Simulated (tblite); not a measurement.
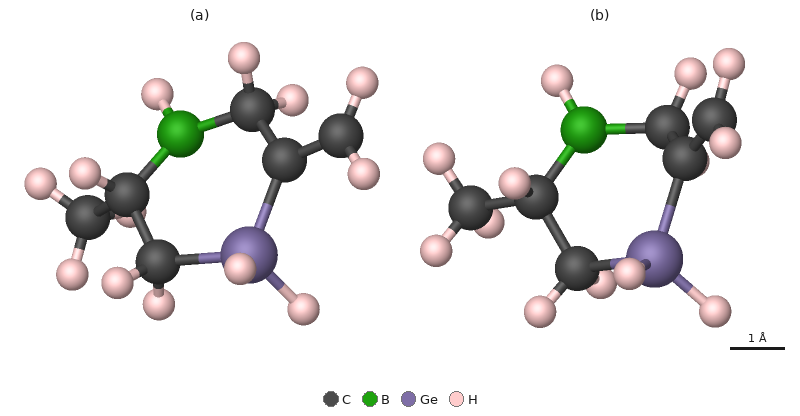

The structure of C6H13BGe before (left) and after (right) a relaxation, at one scale.

Style: ball-and-stick. Shown at a tilt.

All numbers below come from tblite, GFN2-xTB geometry optimisation, gas phase. 

### What changed between the two?

An H atom moves most after the best rigid fit: 1.31 Å. By element the largest moves are H 1.31 Å, C 0.65 Å, Ge 0.13 Å, B 0.10 Å. Near-neighbour distances that change, for instance: C–Ge 1.907 → 1.977 Å, C–Ge 1.900 → 1.958 Å, C–C 1.484 → 1.535 Å, Ge–H 1.555 → 1.508 Å. Among the angles between lasting bonds that change: C–C–Ge 122.9° → 113.3°, B–C–C 105.2° → 113.8°, C–B–C 129.1° → 121.6°. Among other motions, torsion angles change about C–C by about 55°, B–C by about 55°, C–C by about 40°. After 125 geometry steps the energy has fallen by 92.4 kJ/mol.

Run time: the GFN2-xTB geometry optimisation behind this (21 atoms in its input) took 1.8 s of wall time on one thread of Arm Neoverse N1, with a peak memory of 0.18 GiB. The host was shared with other jobs, which can slow a run.
